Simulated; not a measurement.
## Electronic structure of Si₄HC₄ (slab) in real space

```xyz
18
Lattice="3.0810 0.0000 0.0000 -1.5405 2.6682 0.0000 0.0000 0.0000 34.8691" Properties=species:S:1:pos:R:3 pbc="T T T"
H     0.0000    0.0000    6.9724
C     0.0000    0.0000    8.0778
Si    0.0000    1.7788    8.6827
C     0.0000    1.7788   10.5828
Si    0.0000    0.0000   11.2195
C     0.0000    0.0000   13.1132
Si    1.5405    0.8894   13.7538
C     1.5405    0.8894   15.6541
Si    0.0000    0.0000   16.2880
C     0.0000    0.0000   18.1825
Si    0.0000    1.7788   18.8230
C     0.0000    1.7788   20.7234
Si    0.0000    0.0000   21.3573
C     0.0000    0.0000   23.2517
Si    1.5405    0.8894   23.8923
C     1.5405    0.8894   25.7947
Si    0.0000    0.0000   26.4161
H     0.0000    0.0000   27.9155
```

Method: DFT PBE, scalar-relativistic, plane waves, PAW.

Core electrons are frozen (PAW), and the valence fields are smoothed inside the atomic spheres.

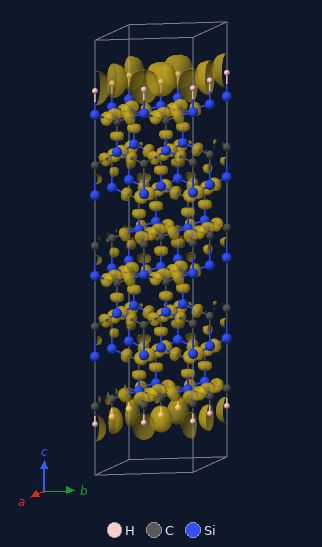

Figure 1. Isosurface of the electron localisation function at 0.85 (yellow), seen slightly off an axis. Core shells and regions of very low density are left out. Sticks mark near contacts.

Where are the electrons localised?

The ELF exceeds this value in 31 regions between bonded C–Si atoms (shared pairs) and two regions around hydrogen nuclei, counted in one cell of 18 atoms. Counts are for one cell; the picture repeats the cell along the surface.


C–H (1.11 Å): the ELF climbs to about 1 towards the hydrogen, as it does in any bond to H: an ordinary covalent bond to hydrogen. Si–H (1.50 Å): the ELF peaks at about 1 between the atoms: a covalent bond by its length.

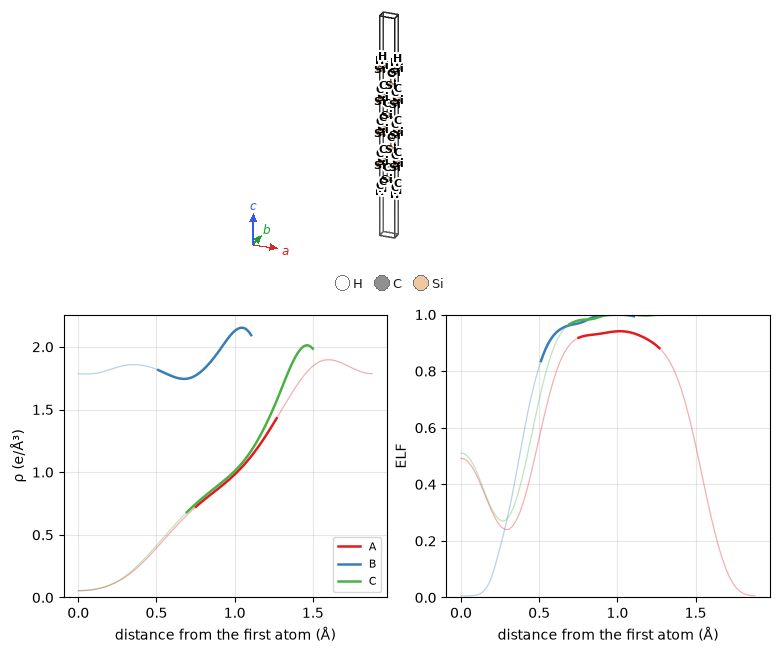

Figure 2. Valence electron density and electron localisation function along straight lines between neighbouring atoms. Thin, pale parts lie inside the atomic spheres. The structure is drawn too.

Which curve belongs to which contact (C–H, Si–C and Si–H)? The first atom named is at distance zero.

Curve A: Si–C (1.88 Å): the density is about 0.91 e/Å³ at the midpoint; the ELF peaks at about 0.95 between the atoms: a shared electron pair. Curve B: C–H (1.11 Å): the density is about 1.8 e/Å³ at the midpoint; the ELF climbs to about 1 towards the hydrogen: an ordinary covalent bond to hydrogen. Curve C: Si–H (1.50 Å): the density is about 0.75 e/Å³ at the midpoint; the ELF peaks at about 1 between the atoms; a covalent bond by its length.

Does the calculation make it a metal, or give it a gap?

It is gapped, with a Kohn–Sham gap of 2.3 eV on the k-point mesh (the band edges may lie off the mesh, which would make the gap smaller).

The PBE relaxation behind this (18 atoms in its input) took 82 s (wall time) on 4 threads of Arm Neoverse V2, with a peak memory of 0.97 GiB. Command: `dft run input.yaml --threads 4 --pin off --max-ram 16384MiB --backend cpu --events-out ev --progress --plain --runs-dir out`. The host was shared with other jobs. The program was a development build.
